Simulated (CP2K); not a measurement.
**CH3FOSSi (SMILES FC1(S)O[SiH2]1) at PM6**

What is the vertical ionisation energy of CH3FOSSi at PM6? 

Program for the calculation: CP2K 2026.2.

## (1) The system as given

CH3FOSSi: 8 atoms, total charge 0, spin state singlet. SMILES: `FC1(S)O[SiH2]1`. Geometry: relaxed at GFN2-xTB. This is one conformer, not always the lowest.

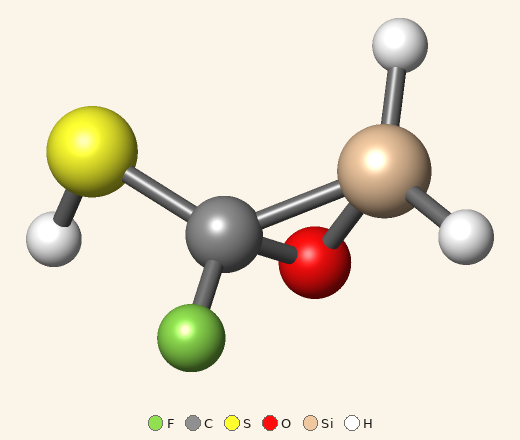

Viewed from a chosen angle; fluorine green, carbon grey, sulfur yellow, oxygen red, silicon light orange, hydrogen white.

## (2) A single-point energy at PM6

Contents of molecule.xyz:

```xyz
8

F      0.910310    -0.961390     1.262330
C      0.285520    -0.042810     0.478800
S      0.198170     1.561440     1.263800
O     -0.965770    -0.543180     0.009990
Si    -0.003670    -0.369470    -1.330140
H     -0.606860     1.192030     2.261500
H      0.522900    -1.620620    -1.817300
H     -0.340600     0.783990    -2.128990
```

Contents of molecule.inp:

```
&GLOBAL
    PROJECT_NAME molecule
    RUN_TYPE ENERGY
    PRINT_LEVEL MEDIUM
&END GLOBAL
&FORCE_EVAL
    METHOD QUICKSTEP
    &DFT
        CHARGE 0
        MULTIPLICITY 1
        # Quickstep
        &QS
            METHOD PM6
            EPS_DEFAULT 1.0E-10
            &SE
                &COULOMB
                    CUTOFF [angstrom] 50
                    RC_RANGE [angstrom] 0
                &END COULOMB
                &EXCHANGE
                    CUTOFF [angstrom] 50
                    RC_RANGE [angstrom] 0
                &END EXCHANGE
            &END SE
        &END QS
        &POISSON
            PERIODIC NONE
            POISSON_SOLVER ANALYTIC
        &END POISSON
        &SCF
            SCF_GUESS ATOMIC
            EPS_SCF 1.0E-07
            MAX_SCF 100
            ADDED_MOS 4
            &DIAGONALIZATION
                ALGORITHM STANDARD
            &END DIAGONALIZATION
            &MIXING
                METHOD DIRECT_P_MIXING
                ALPHA 0.4
            &END MIXING
        &END SCF
        &PRINT
            &MOMENTS
                PERIODIC F
                REFERENCE COM
                MAX_MOMENT 1
            &END MOMENTS
            &MO ON
                ENERGIES T
                OCCUPATION_NUMBERS T
                NDIGITS 6
                &EACH
                    QS_SCF 0
                &END EACH
                ADD_LAST NUMERIC
            &END MO
            &HIRSHFELD OFF
            &END HIRSHFELD
        &END PRINT
    &END DFT
    # structure
    &SUBSYS
        &CELL
            ABC [angstrom] 11.9 13.2 14.4
            PERIODIC NONE
        &END CELL
        &TOPOLOGY
            COORD_FILE_NAME molecule.xyz
            COORD_FILE_FORMAT XYZ
            &CENTER_COORDINATES
            &END CENTER_COORDINATES
        &END TOPOLOGY
    &END SUBSYS
&END FORCE_EVAL
```

The run is started by

```
OMP_NUM_THREADS=1 cp2k.psmp -i molecule.inp > molecule.out 2>&1
```

Output, cut to the lines that bear on the results:

```text
CP2K| version string:                                       CP2K version 2026.2
[...]
 GLOBAL| Method name                                                        CP2K
[...]
 GLOBAL| Run type                                                         ENERGY
[...]
                             - Atoms:                                          8
[...]
                             - Spherical basis functions:                     33
[...]
 Number of electrons:                                                         30
[...]
     1 P_Mix/Diag. 0.40E+00    0.0     0.73869326       -37.6928756879 -3.77E+01
[...]
    29 DIIS/Diag.  0.15E-06    0.0     0.00000010       -43.0974778131 -1.21E-13
  *** SCF run converged in    29 steps ***
  Core-core repulsion energy [eV]:                           2041.82967850080763
  Core Hamiltonian energy [eV]:                             -1917.06163191100859
  Two-electron integral energy [eV]:                        -2595.02011722403677
  Electronic energy [eV]:                                   -3214.57169052302743
  Total energy [eV]:                                        -1172.74201202221934
  Atomic reference energy [eV]:                              1169.56858484997474
  Heat of formation [kcal/mol]:                               -73.18097489470968
[...]
 SE_DIPOLE| Moment [Debye]         -0.15831764       0.00232378       3.32831876
 SE_DIPOLE| Derivative [a.u.]       0.00000000       0.00000000       0.00000000
 ENERGY| Total FORCE_EVAL ( QS ) energy [hartree]            -43.097477813119731
[...]
```

Wall time 0.28 s (1 thread of Arm Neoverse V1, shared host).

## (3) The doublet cation, same level

molecule.xyz is that of step 2.

Contents of job.inp:

```
&GLOBAL
    PROJECT_NAME job
    RUN_TYPE ENERGY
    PRINT_LEVEL MEDIUM
&END GLOBAL

&FORCE_EVAL
    METHOD Quickstep
    &DFT
        CHARGE 1
        MULTIPLICITY 2
        SPIN_POLARIZED T
        ! Quickstep
        &QS
            METHOD PM6
            EPS_DEFAULT 1.0E-10
            &SE
                &COULOMB
                    CUTOFF [angstrom] 50
                    RC_RANGE [angstrom] 0
                &END COULOMB
                &EXCHANGE
                    CUTOFF [angstrom] 50
                    RC_RANGE [angstrom] 0
                &END EXCHANGE
            &END SE
        &END QS
        &POISSON
            PERIODIC NONE
            POISSON_SOLVER ANALYTIC
        &END POISSON
        &SCF
            SCF_GUESS ATOMIC
            EPS_SCF 1.0E-07
            MAX_SCF 40
            &OT ON
                MINIMIZER DIIS
                PRECONDITIONER FULL_ALL
            &END OT
            &OUTER_SCF
                EPS_SCF 1.0E-07
                MAX_SCF 10
            &END OUTER_SCF
        &END SCF
        ! extra output
        &PRINT
            &MOMENTS
                PERIODIC F
                REFERENCE COM
                MAX_MOMENT 1
            &END MOMENTS
            &MO_CUBES
                NLUMO 3
                NHOMO -1
                WRITE_CUBE F
            &END MO_CUBES
            &HIRSHFELD OFF
            &END HIRSHFELD
        &END PRINT
    &END DFT
    ! structure
    &SUBSYS
        ! vacuum box
        &CELL
            ABC [angstrom] 11.9 13.2 14.4
            PERIODIC NONE
        &END CELL
        &TOPOLOGY
            COORD_FILE_NAME molecule.xyz
            COORD_FILE_FORMAT XYZ
            &CENTER_COORDINATES
            &END CENTER_COORDINATES
        &END TOPOLOGY
    &END SUBSYS
&END FORCE_EVAL
```

The run is started by

```
OMP_NUM_THREADS=1 cp2k.psmp -i job.inp -o job.out
```

Output, cut to the lines that bear on the results:

```text
CP2K| version string:                                       CP2K version 2026.2
[...]
 GLOBAL| Method name                                                        CP2K
[...]
 GLOBAL| Run type                                                         ENERGY
[...]
                             - Atoms:                                          8
[...]
                             - Spherical basis functions:                     33
[...]
 Number of electrons:                                                         15
[...]
     1 OT DIIS     0.15E+00    0.0     0.13259226       -37.8665320365 -3.79E+01
[...]
    31 OT DIIS     0.15E+00    0.0     0.00000008       -42.7760822081 -3.59E-11
  *** SCF run converged in    31 steps ***
  Core-core repulsion energy [eV]:                           2041.82967850080763
  Core Hamiltonian energy [eV]:                             -1874.91569757611228
  Two-electron integral energy [eV]:                        -2661.82074753762072
  Electronic energy [eV]:                                   -3205.82607134492264
  Total energy [eV]:                                        -1163.99639284411478
  Atomic reference energy [eV]:                              1169.56858484997474
  Heat of formation [kcal/mol]:                               128.49781046051561
[...]
 SE_DIPOLE| Moment [Debye]         -0.61418253      -4.81078893       0.70522970
 SE_DIPOLE| Derivative [a.u.]       0.00000000       0.00000000       0.00000000
 *** WARNING in qs_scf_post_se.F:140 :: Printing of MO cube files not ***
 *** implemented for Semi-Empirical method.                           ***
 ENERGY| Total FORCE_EVAL ( QS ) energy [hartree]            -42.776082208096234
[...]
```

It took 1.5 s on 1 thread of Arm Neoverse V1, shared host.

## (4) Summary of results

Level: PM6.

```
                                          quantity           value
                    singlet CH3FOSSi: total energy    -43.09748 Eh
                   singlet CH3FOSSi: dipole moment          3.33 D
                     singlet CH3FOSSi: HOMO energy        -9.25 eV
                     singlet CH3FOSSi: LUMO energy        -0.77 eV
                   singlet CH3FOSSi: HOMO–LUMO gap         8.48 eV
               singlet CH3FOSSi: heat of formation  -73.2 kcal/mol
                      doublet cation: total energy    -42.77608 Eh
                 doublet cation: heat of formation  128.5 kcal/mol
vertical ionisation energy (to the doublet cation)        8.746 eV
```

In words: The vertical ionisation energy comes to 8.75 eV (844 kJ/mol).
